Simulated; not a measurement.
# States layer by layer in five layers of 1T-SnSe₂

The density of states of five layers of 1T-SnSe₂, projected onto the atoms of each layer (PBE-D3(BJ), 12 × 12 k-points in the plane). Symbols along the top name the layers, the dashed line is the valence edge. The brightest or darkest 1 % of values share one colour.

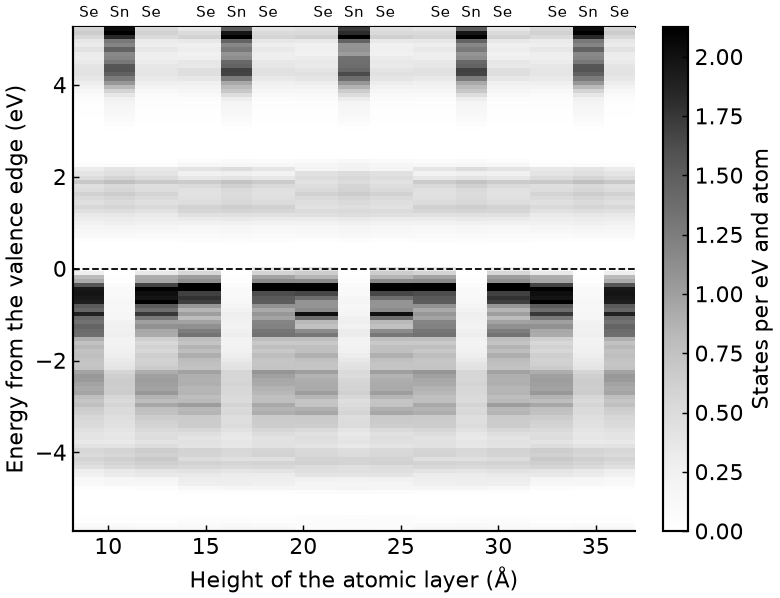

On this mesh of k-points the gap is 0.52 eV, and no layer has states in it. In the top 1 eV of the valence band the Se layers at 9.0, 12.2, 33.0 and 36.2 Å have the most states per atom (1.42 per eV), in the lowest 1 eV of the conduction band the Sn layers at 16.6, 22.6 and 28.6 Å (0.30). Spin–orbit coupling is left out.

Values given without a source come from calculations.

The run (SCF, bands and DOS, PBE-D3(BJ), SnSe2, 15 atoms, k-mesh 12×12×1, cutoff 420 eV) took 3 min on 4 threads of Arm Neoverse V1, shared host.
